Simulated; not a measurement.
# Magnetoresistance across the layers: Ir(100) / 2 Fe(100) / 4 Ir(100) / 2 Fe(100) / Ir(100)

Wanted: ballistic GMR of Ir(100) / 2 Fe(100) / 4 Ir(100) / 2 Fe(100) / Ir(100) and its neighbours in thickness.

Program: an electronic-structure code. Level of theory: plane-wave DFT, PBE, PAW files, collinear spin; ballistic transport by layer matching (Landauer), zero bias; PAW set soft_1. Results are calculated unless marked as measured.

In doubt: warnings of the run leave room for a lower electronic state, so energies may not be the lowest and differences between runs may mislead.

## Step 1: Set-up

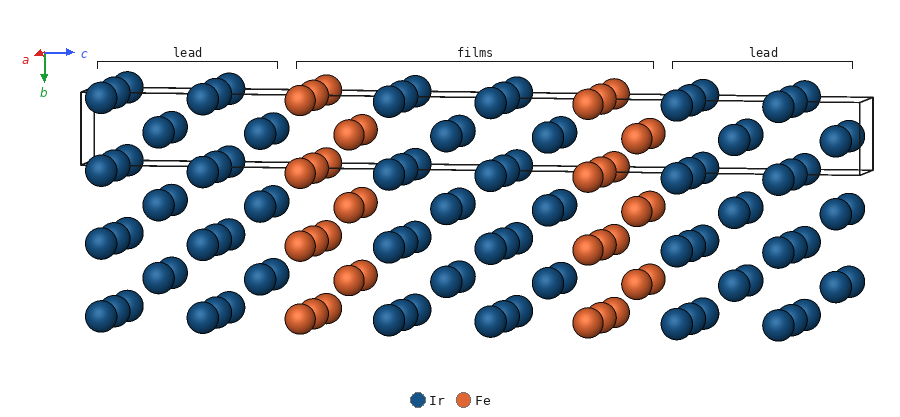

The cell as given, from the side, with the c axis across the page (iridium blue, iron orange). 2×3×1 cells are drawn. Some periodic images of atoms are drawn too.

The cell holds 16 atoms: 12 Ir and 4 Fe. Cell: a = 2.715 Å, b = 2.715 Å, c = 29.428 Å, α = 90.0°, β = 90.0°, γ = 90.0°. It derives from Ir and Fe. Regions: lead, 8 atoms (8 Ir); films, 8 atoms (4 Fe and 4 Ir). The structure is stacked along c, and the current runs across the ab planes.

## Step 2: Parallel, 4-layer spacer

Two magnetic films with parallel starting moments sit in the lead. A narrow smearing and a dense mesh are used since the coupling energy is a small difference of large numbers. Energies from -0.27 to 0.27 eV in steps of 0.036 eV cover the slope of the Fermi function at 300 K, so the program can form a conductance.

input.yaml reads:

```yaml
crystal:
  lattice:
    - [2.7148657757, 0.0, 0.0]
    - [0.0, 2.7148657757, 0.0]
    - [0.0, 0.0, 29.4276986058]
  atoms:
    - { symbol: Ir, position: [0.0, 0.0, 0.0326172295] }
    - { symbol: Ir, position: [0.5, 0.5, 0.0978516886] }
    - { symbol: Ir, position: [0.0, 0.0, 0.1630861477] }
    - { symbol: Ir, position: [0.5, 0.5, 0.2283206067] }
    - { symbol: Fe, position: [0.0, 0.0, 0.2880861477], spin: 3.0 }
    - { symbol: Fe, position: [0.5, 0.5, 0.3423827705], spin: 3.0 }
    - { symbol: Ir, position: [0.0, 0.0, 0.4021483114] }
    - { symbol: Ir, position: [0.5, 0.5, 0.4673827705] }
    - { symbol: Ir, position: [0.0, 0.0, 0.5326172295] }
    - { symbol: Ir, position: [0.5, 0.5, 0.5978516886] }
    - { symbol: Fe, position: [0.0, 0.0, 0.6576172295], spin: 3.0 }
    - { symbol: Fe, position: [0.5, 0.5, 0.7119138523], spin: 3.0 }
    - { symbol: Ir, position: [0.0, 0.0, 0.7716793933] }
    - { symbol: Ir, position: [0.5, 0.5, 0.8369138523] }
    - { symbol: Ir, position: [0.0, 0.0, 0.9021483114] }
    - { symbol: Ir, position: [0.5, 0.5, 0.9673827705] }
magnetization:
  spin_polarized: true
kpoints:
  mp_grid: { grid: [15, 15, 1] }
hamiltonian:
  xc: pbe
  pseudopotentials: { kind: paw, paw: { folder: soft_1 } }
scf:
  occupations: { method: fermi_dirac, width: 0.05 }
output:
  transmission:
    leads: [[0, 1]]
    kmesh: [24, 24]
    e_range: [-0.27, 0.27]
    de: 0.036
  write_potential: true
  write_density: true
  volumetric_format: npy
```

Launch:

```console
$ dft run input.yaml --threads 8 --pin off --max-ram 15360MiB --backend cpu --events-out ev --progress --plain --runs-dir out
```

Numbers of over 12 decimals in the logs are rounded to 6 here.

What it wrote:

```text
Engine: dft, x86_64-unknown-linux-gnu
Pseudopotentials: kind: paw
Pseudopotential: Ir, paw, valence charge 17, recommended cutoff 420 eV (normal), soft_1/Ir.paw
Pseudopotential: Fe, paw, valence charge 16, recommended cutoff 420 eV (normal), soft_1/Fe.paw
Functional definition: PBE
  parameter kappa = 0.804
  parameter beta = 0.066725
  exchange = pbe_x(kappa = kappa, mu = beta*pi^2/3)
  correlation = pbe_c(beta = beta)
Crystal: 16 atoms, lattice volume = 216.897 Å³
Basis set: ecut = 420 eV, 4319 PW (Γ)
Bands: 168, of which v1, the nominal top of the filled ones, is band 134 counted from 1 (133 counted from 0)
Symmetry: 16 space group operations
Space group: P4/nmm (ITA 129), of the structure as read, at distance tolerance 6.0e-5 Å
Magnetic group: BNS 129.411 (UNI 1071), of the structure as read, at distance tolerance 6.0e-5 Å
k-points: 36 of 225
Non-local potential: Ir, projectors of the file, l = 0: 3, l = 1: 2, l = 2: 2, l = 3: 1
Non-local potential: Fe, projectors of the file, l = 0: 3, l = 1: 2, l = 2: 3, l = 3: 1
PAW form: soft (Blöchl's): semilocal exchange-correlation on the pseudo side does not see the compensation charge
PAW one-centre angular grid: Ir, 590 points (default); XC on 64 Gauss nodes
PAW one-centre angular grid: Fe, 590 points (default); XC on 64 Gauss nodes
Initial density: superposition of atomic densities (chi_scale 0.1, normalization cell)
Starting moments: Σ|m| = 12 μB on 4 of 16 sites
Initial wavefunctions: pseudopotential atomic-orbital guess
Functional: x = pbe(κ = 0.804, μ = 0.219515), c = pbe(β = 0.066725)
SCF iter   1: F=—  HF=-161163.892168 eV  |F-HF|=—  |Δ(HF+E_count)|=         —  Δρ=4.09e-2 (↑4.09e-2 ↓3.22e-2)  dr2=5.54e1  dr2_m=8.09e-1  M=9.463 μB ∫|m|=10.110 μB  β_m=0.30  ethr=3.10e-3  ⟨swp⟩=5.1  Hψ=37505  notcnv=0  defer=283
Mixer restart at iter 1: flushing history
preconditioner: auto → Kerker (q_TF=auto, 2.826 Å⁻¹)  [metal: Δε(μ)=0.003 eV  Ē_g=7.466 eV  σ=0.050 eV  W_gap=0.02  n_scr=86 (ndim 8)  ℏωp=29.8 eV  f_vac=0.000  D(μ)=16.89/eV (n_scr^D=210)]
spin=Collinear: Kerker preconditioning applied to the charge; magnetization (m = ρ↑ − ρ↓) channel mixes plain (no charge-response kernel on spin).
SCF iter   2: F=—  HF=-161162.615336 eV  |F-HF|=—  |Δ(HF+E_count)|=    1.28e0  Δρ=2.66e-2 (↑2.18e-2 ↓2.66e-2)  dr2=3.87e1  dr2_m=3.69e-1  M=9.381 μB ∫|m|=10.155 μB  β_m=0.51  ethr=3.10e-3  ⟨swp⟩=2.0  Hψ=15085  notcnv=0  defer=997
SCF iter   3: F=—  HF=-161164.506187 eV  |F-HF|=—  |Δ(HF+E_count)|=    1.89e0  Δρ=1.63e-2 (↑1.63e-2 ↓1.02e-2)  dr2=1.35e1  dr2_m=1.68e-1  M=8.913 μB ∫|m|=9.898 μB  β_m=0.49  ethr=3.10e-3  ⟨swp⟩=2.3  Hψ=17384  notcnv=0  defer=1011
SCF iter   4: F=—  HF=-161163.804572 eV  |F-HF|=—  |Δ(HF+E_count)|=   7.02e-1  Δρ=9.35e-3 (↑9.35e-3 ↓5.94e-3)  dr2=6.30e0  dr2_m=1.41e-2  M=9.015 μB ∫|m|=10.153 μB  β_m=0.58  ethr=3.10e-3  ⟨swp⟩=2.0  Hψ=15095  notcnv=0  defer=988
SCF iter   5: F=—  HF=-161163.289945 eV  |F-HF|=—  |Δ(HF+E_count)|=   5.15e-1  Δρ=1.30e-2 (↑5.87e-3 ↓1.30e-2)  dr2=1.25e0  dr2_m=7.70e-2  M=9.339 μB ∫|m|=10.470 μB  β_m=0.77  ethr=2.35e-3  ⟨swp⟩=1.9  Hψ=12723  notcnv=0  defer=990
SCF iter   6: F=—  HF=-161163.760657 eV  |F-HF|=—  |Δ(HF+E_count)|=   4.71e-1  Δρ=9.56e-3 (↑7.15e-3 ↓9.56e-3)  dr2=6.31e-1  dr2_m=1.00e-1  M=9.809 μB ∫|m|=10.882 μB  β_m=0.85  ethr=4.65e-4  ⟨swp⟩=2.1  Hψ=16665  notcnv=0  defer=981
SCF iter   7: F=—  HF=-161163.951498 eV  |F-HF|=—  |Δ(HF+E_count)|=   1.91e-1  Δρ=1.02e-2 (↑7.07e-3 ↓1.02e-2)  dr2=3.70e0  dr2_m=8.53e-3  M=9.706 μB ∫|m|=10.860 μB  β_m=0.67  ethr=2.36e-4  ⟨swp⟩=2.0  Hψ=16746  notcnv=0  defer=981  recentre
SCF iter   8: F=—  HF=-161163.848175 eV  |F-HF|=—  |Δ(HF+E_count)|=   1.03e-1  Δρ=2.75e-3 (↑2.75e-3 ↓2.17e-3)  dr2=1.64e-1  dr2_m=5.35e-4  M=9.960 μB ∫|m|=11.029 μB  β_m=0.55  ethr=2.36e-4  ⟨swp⟩=2.0  Hψ=15107  notcnv=0  defer=982
SCF iter   9: F=—  HF=-161163.839414 eV  |F-HF|=—  |Δ(HF+E_count)|=   8.76e-3  Δρ=4.21e-4 (↑4.21e-4 ↓3.52e-4)  dr2=3.44e-3  dr2_m=2.25e-5  M=9.943 μB ∫|m|=11.021 μB  β_m=0.73  ethr=6.11e-5  ⟨swp⟩=1.6  Hψ=12644  notcnv=0  defer=982
SCF iter  10: F=—  HF=-161163.839273 eV  |F-HF|=—  |Δ(HF+E_count)|=   1.41e-4  Δρ=1.40e-4 (↑1.40e-4 ↓1.05e-4)  dr2=5.74e-4  dr2_m=5.66e-6  M=9.947 μB ∫|m|=11.026 μB  β_m=0.71  ethr=1.28e-6  ⟨swp⟩=1.1  Hψ=12102  notcnv=0  defer=982
SCF iter  11: F=—  HF=-161163.839268 eV  |F-HF|=—  |Δ(HF+E_count)|=   4.84e-6  Δρ=8.63e-5 (↑8.39e-5 ↓8.63e-5)  dr2=3.23e-4  dr2_m=1.66e-6  M=9.947 μB ∫|m|=11.027 μB  β_m=0.65  ethr=2.14e-7  ⟨swp⟩=1.0  Hψ=12096  notcnv=0  defer=982
SCF iter  12: F=—  HF=-161163.839264 eV  |F-HF|=—  |Δ(HF+E_count)|=   3.24e-6  Δρ=1.88e-5 (↑1.88e-5 ↓1.86e-5)  dr2=2.40e-5  dr2_m=2.23e-7  M=9.948 μB ∫|m|=11.028 μB  β_m=0.65  ethr=1.20e-7  ⟨swp⟩=1.0  Hψ=12096  notcnv=0  defer=982
SCF iter  13: F=—  HF=-161163.839264 eV  |F-HF|=—  |Δ(HF+E_count)|=   1.99e-7  Δρ=1.08e-5 (↑1.08e-5 ↓8.56e-6)  dr2=4.32e-6  dr2_m=7.68e-8  M=9.949 μB ∫|m|=11.028 μB  β_m=0.73  ethr=8.97e-9  ⟨swp⟩=1.0  Hψ=12096  notcnv=0  defer=982
SCF iter  14: F=—  HF=-161163.839264 eV  |F-HF|=—  |Δ(HF+E_count)|=   4.61e-8  Δρ=6.22e-6 (↑6.22e-6 ↓4.43e-6)  dr2=2.65e-6  dr2_m=2.05e-8  M=9.949 μB ∫|m|=11.028 μB  β_m=0.71  ethr=1.61e-9  ⟨swp⟩=1.0  Hψ=12097  notcnv=0  defer=982
SCF iter  15: F=—  HF=-161163.839264 eV  |F-HF|=—  |Δ(HF+E_count)|=   2.25e-8  Δρ=1.51e-6 (↑1.11e-6 ↓1.51e-6)  dr2=1.65e-7  dr2_m=7.32e-10  M=9.949 μB ∫|m|=11.028 μB  β_m=0.77  ethr=9.89e-10  ⟨swp⟩=1.0  Hψ=12096  notcnv=0  defer=982
SCF iter  16: F=—  HF=-161163.839264 eV  |F-HF|=—  |Δ(HF+E_count)|=   1.72e-9  Δρ=2.11e-6 (↑2.11e-6 ↓1.82e-6)  dr2=6.78e-8  dr2_m=5.56e-10  M=9.949 μB ∫|m|=11.028 μB  β_m=0.63  ethr=6.17e-11  ⟨swp⟩=1.8  Hψ=13127  notcnv=0  defer=982
SCF iter  17: F=-161163.839264 eV  HF=-161163.839264 eV  |F-HF|=5.60e-8  |Δ(HF+E_count)|=  2.91e-11  Δρ=1.97e-6 (↑8.94e-7 ↓1.97e-6)  dr2=5.72e-8  dr2_m=7.71e-10  M=9.949 μB ∫|m|=11.028 μB  ethr=2.53e-11  ⟨swp⟩=7.7  Hψ=39604  notcnv=0
SCF 1 converged in 17 iterations: F = -161163.839264 eV  dr2 = 5.72e-8
  greatest PAW one-centre occupation: 1.001 electrons in one spin orbital (limit 2), on the Fe atom at site 11 (counted from 0), in its partial waves of l = 1
WARN: an SCF from antiferromagnetic starting moments (0.00, 0.00, 0.00, 0.00, -3.00, -3.00, 0.00, 0.00, 0.00, 0.00, 3.00, 3.00, 0.00, 0.00, 0.00, 0.00 Bohr magnetons, atom by atom) was not made, by what the run has read of turns of its moments that order reads lower: the deck asks for what bars it, or types moments that do (magnetization.spin_polarized, in the input reference, names some of the keys), or the run goes [...]
transmission: 973 of 9646 steps passed
transmission: 1943 of 9646 steps passed
[...]
transmission: 9646 of 9646 steps passed
SCF converged after 17 iterations
Magnetization: 9.9489 μB (138.9745 up, 129.0255 down)
Absolute magnetization: 11.0341 μB (∫|ρ↑−ρ↓|, with the PAW one-centre terms)
Spin contamination: 0.9686 ħ² per cell (⟨S²⟩ above its minimum at these occupations)
Per-site moments (μB) at R_I (Å): [(0.00414163, 1.119882), (0.011864, 1.119882), (-0.069864, 1.119882), (0.098007, 1.073966), (2.451075, 1.030284), (2.446570, 1.030284), (0.108904, 1.073966), (-0.063932, 1.119882), (-0.063932, 1.119882), (0.108904, 1.073966), (2.446570, 1.030284), (2.451075, 1.030284), (0.098007, 1.073966), (-0.069864, 1.119882), (0.011864, 1.119882), (0.00414163, 1.119882)]
Free energy (F): -161163.839264 eV
Harris-Foulkes:  -161163.839264 eV  (|F-HF|=5.60e-8)
Internal energy: -161163.697128 eV  (E = F + TS)
E sigma→0 (E₀):  -161163.768196 eV
Entropy (-TS):   -0.142136 eV (-8.884 meV/atom)
Fermi energy:    24.028151 eV
--- Per-component energies (eV) ---
  E_band       = -1851.095874
  E_kinetic    = 7801.582976
  E_local      = -22460.305635  (includes V_loc(G=0)·N_el)
  E_nonlocal   = 3438.577256
  E_hartree    = 8843.523756
  E_xc         = -3208.292261
  E_vxc        = -3652.731820  (∫ρ·V_xc dr)
  E_paw        = -116709.247608  (= ΣΔE_a)
  E_vpaw       = -4665.280496  (= ΣTr[D̂ρ^β])
  E_aug_tail   = 0.000016  (compensation charges beyond the density's cutoff)
  E_ewald      = -38869.535629
  E_smearing   = -0.142136  (= −TS)
  E_closure    = -0.000000  (closes the sum)
  Σ components = -161163.839264   (vs F -161163.839264, Δ=0.00e0)
--- Band table (eV; the first three rows and the last of 72) ---
  k-point 0 ↑: bands = [... 130 lower, 22.8976, 22.9249, 23.1086, 23.1086, 23.1498, 23.2057, 23.4520, 23.6263, ... 30 higher]
  k-point 1 ↑: bands = [... 130 lower, 22.8711, 22.8862, 22.8949, 22.9721, 23.1531, 23.1989, 23.3563, 23.4487, ... 30 higher]
  k-point 2 ↑: bands = [... 130 lower, 22.8048, 22.8199, 22.8389, 22.8589, 23.0418, 23.0610, 23.1152, 23.1725, ... 30 higher]
  k-point 35 ↓: bands = [... 130 lower, 25.5334, 25.6204, 25.6865, 25.7075, 25.7146, 25.7285, 25.7335, 25.7757, ... 30 higher]
--- Transmission ---
  basis      : 69 plane waves across, 53 finite elements along
  points     : 91, standing for a mesh of 24 x 24
  filling    : by the input's occupations and mesh, since the crystals that have channels conduct as metals do. If one of these is a semiconductor, that mesh has misplaced its level
  energies   : 16 from -0.270000 to 0.270000 eV about the Fermi level, 0.036000 eV apart; the leads are filled to 0.000000 eV, and channels, transmission and decay are at 0.018000 eV
  crystal 0  : Ir1, at the sites [0, 1], period 1.9197 Å, over 15.36 Å; its Hamiltonian steps by up to 14.5 meV
    offset         : up to 0.0000 Å between an atom of the period and one for which it stands
    filled         : 11.9 meV over the level at which it is neutral
    channels       : 2.055556e0 up, 2.055556e0 down
    conductance    : 2.1316e15 S/m² at 300 K; may be off by some 0.0 % by where its bands' edges are placed, 7.6 % from the k-mesh, 0.2 % from the distance to neutral
    slowest decay  : 0.0203 /Å at (0.4583, 0.2917)
  junction   : crystal 0 to crystal 0, 0.70 to 28.21 Å
    transmission   : 8.110062e-1 up, 4.915591e-1 down
    conductance    : 6.9158e14 S/m² at 300 K (6.4182e14 on every other point, 6.9234e14 on every other energy)
    error estimate : 0.1 % from the energy spacing and 0.3 % from band edges of the leads and from resonances (wavevectors taken as independent; lower de), 7.8 % from the k-mesh, 21.9 % from the steps of its leads' Hamiltonians or their offsets (lay more layers), 0.2 % from the distance to neutral
    resistance     : 9.3866e-4 Ω µm² beyond half of each lead's own
```

The job ended after 2.9 min (8 threads of Intel Xeon at 2.70GHz, shared host; peak memory 2.8 GiB).

The column dr2 measures how far the density is from self-consistency, as an energy; F and HF (Harris–Foulkes) agree once it is small.

This step gave:

```
free energy                                                                : -161163.8393 eV
energy at zero smearing                                                    : -161163.7682 eV
Fermi energy                                                               : 24.03 eV
magnetization                                                              : 9.949 μB
absolute magnetization                                                     : 11.03 μB
cell area                                                                  : 7.370 Å²
step of the lead's potential                                               : 14.5 meV
ballistic conductance of the lead                                          : 2.13e15 S/m²
estimated errors of the lead's conductance                                 : 0, 7.6, 0.2 % (band edges, k-mesh, distance from neutral)
lead conductance per cell                                                  : 2.028 G₀
conductance of the junction                                                : 6.92e14 S/m²
junction conductance per cell                                              : 0.6579 G₀
estimated errors of the junction's conductance                             : 0.1, 0.3, 7.8, 21.9, 0.2 % (energy step, band edges, k-mesh, leads' steps, distance from neutral)
area resistance that the stack adds (contact term taken off, spin by spin) : 0.9387 fΩ m²
```

Per spin. The transmission, zone mean by energy, zero at the Fermi level:

| energy (eV) | T up | T down |
| --- | --- | --- |
| -0.270 | 0.898 | 0.387 |
| -0.234 | 0.901 | 0.472 |
| -0.198 | 0.905 | 0.494 |
| -0.162 | 0.866 | 0.469 |
| -0.126 | 0.842 | 0.461 |
| -0.090 | 0.826 | 0.488 |
| -0.054 | 0.816 | 0.485 |
| -0.018 | 0.828 | 0.492 |
| 0.018 | 0.811 | 0.492 |
| 0.054 | 0.811 | 0.539 |
| 0.090 | 0.774 | 0.560 |
| 0.126 | 0.734 | 0.561 |
| 0.162 | 0.691 | 0.559 |
| 0.198 | 0.665 | 0.635 |
| 0.234 | 0.718 | 0.633 |
| 0.270 | 0.721 | 0.643 |

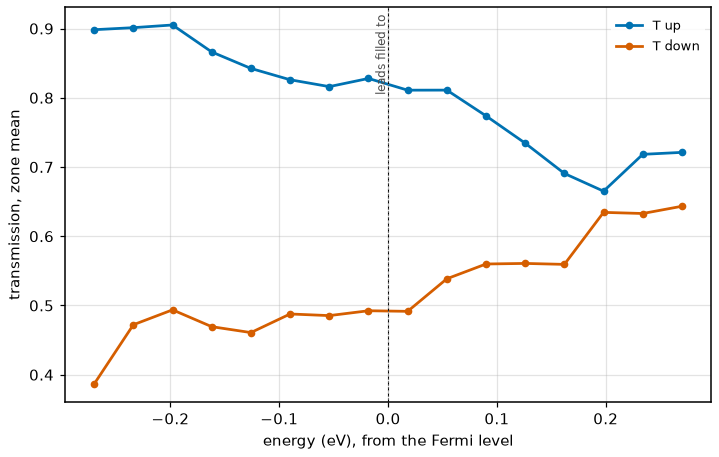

Transmission, zone mean, plotted against energy.

Per spin. Open channels, zone mean against energy, zero at the Fermi level:

| energy (eV) | lead up | lead down |
| --- | --- | --- |
| -0.270 | 1.78 | 1.75 |
| -0.234 | 1.77 | 1.77 |
| -0.198 | 1.85 | 1.85 |
| -0.162 | 1.85 | 1.87 |
| -0.126 | 1.93 | 1.90 |
| -0.090 | 1.97 | 1.99 |
| -0.054 | 1.99 | 2.01 |
| -0.018 | 2.03 | 2.01 |
| 0.018 | 2.06 | 2.06 |
| 0.054 | 1.99 | 2.02 |
| 0.090 | 2.03 | 2.03 |
| 0.126 | 2.03 | 2.03 |
| 0.162 | 2.03 | 2.03 |
| 0.198 | 2.14 | 2.12 |
| 0.234 | 2.15 | 2.13 |
| 0.270 | 2.09 | 2.09 |

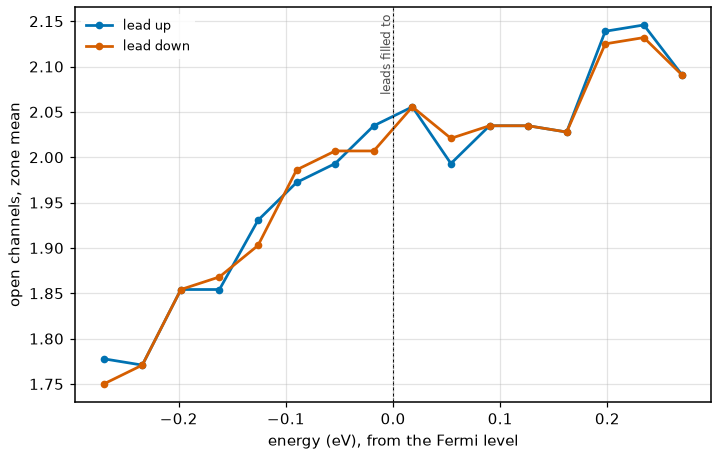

Open channels, zone mean against energy.

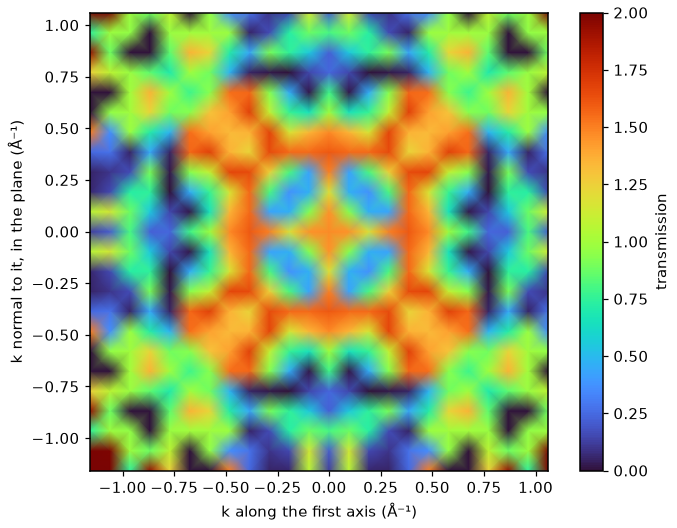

Transmission over k1 and k2. At -0.0180 eV from the Fermi level (the log's summary may quote the solved energy on the other side of it), spin up.

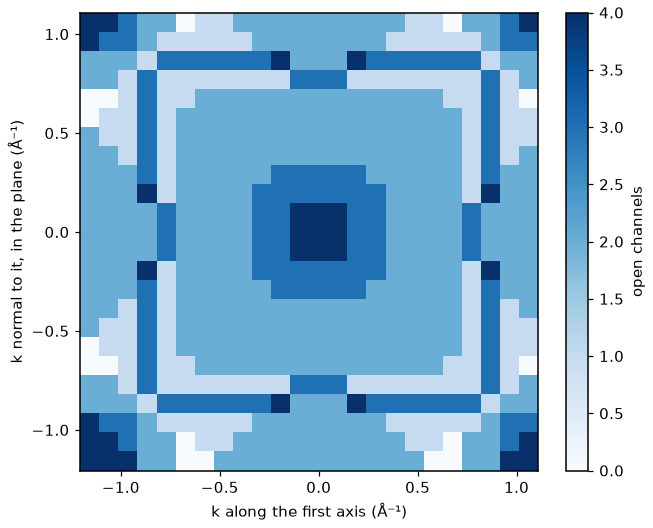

Open channels over k1 and k2. At -0.0180 eV from the Fermi level (the log's summary may quote the solved energy on the other side of it), spin up.

The lead's potential steps by 14 meV from period to period, small in itself. The program estimates the junction's conductance to 7.8 % from the k-mesh, 0.2 % from the leads' distance from neutral and 22 % from their steps; more lead layers would test the latter.

By hand: 1/G − 1/G_lead = 1/0.6916 − 1/2.132 = 0.977 fΩ m² with G in 10¹⁵ S/m²; the program, which takes the two spins apart, gives 0.939.

[end of part 1 of 3]

[Logs are printed without paths, hosts, clocks, repeated set-up lines and the standing remarks that a program may print on its own settings, such as how far it seeks lower states.]

[Hosts, paths, dates, database ids (printed as entryN), source tags and the programs' standing remarks are cut or masked in the printed files.]
